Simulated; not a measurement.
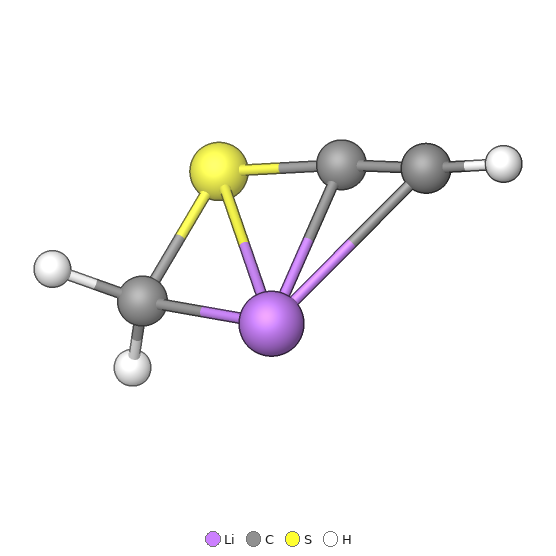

The computed structure is the end point of a PBE0-D4/def2-TZVP optimisation. No frequency run is at hand to confirm it as a minimum. Properties computed with RKS PBE0-D4/def2-TZVPP.

Question: Give the LUMO energy (Kohn–Sham orbital) at this level.

Answer: −0.90 eV.

Question: What is the dispersion correction?

Answer: −14.1 kJ/mol.

Question: What is the HOMO energy (Kohn–Sham orbital)?

Answer: −5.81 eV.

Cost: the PBE0-D4/def2-TZVPP run behind this (8 atoms in its input) took 3.7 s of wall time on 2 threads of Intel Xeon Platinum 8259CL. The host was shared, and the program was a development build.
